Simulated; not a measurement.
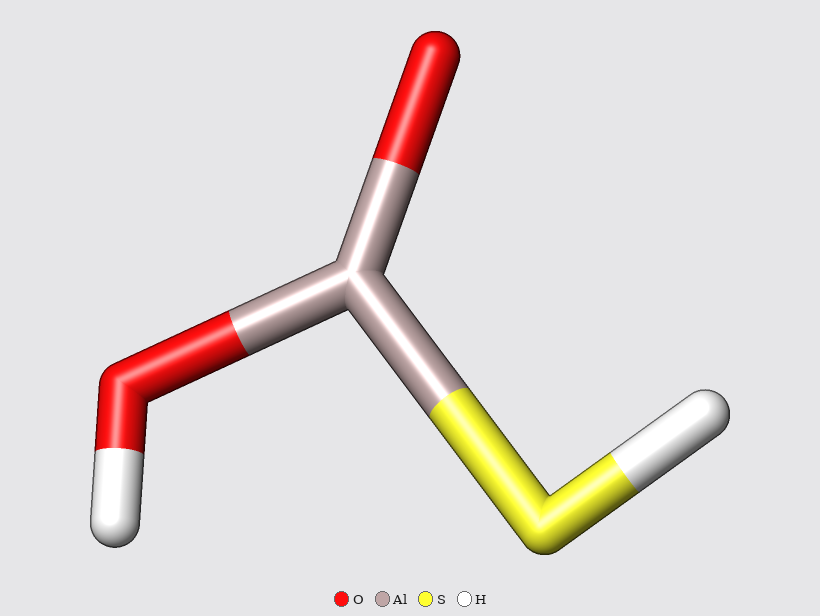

Charge −1, singlet. Computed geometry: PBE0-D4/def2-TZVPD optimisation. No frequency run is at hand to confirm it as a minimum. Method: RKS PBE0-D4/def2-TZVPPD.

Predict the main results.

The species is AlH2O2S(-).
- HOMO energy (Kohn–Sham orbital): −1.53 eV

The PBE0-D4/def2-TZVPPD run behind this (6 atoms in its input) took 3.4 s (wall time) on 2 threads of Arm Neoverse V2. The host was shared, and the program was a development build.
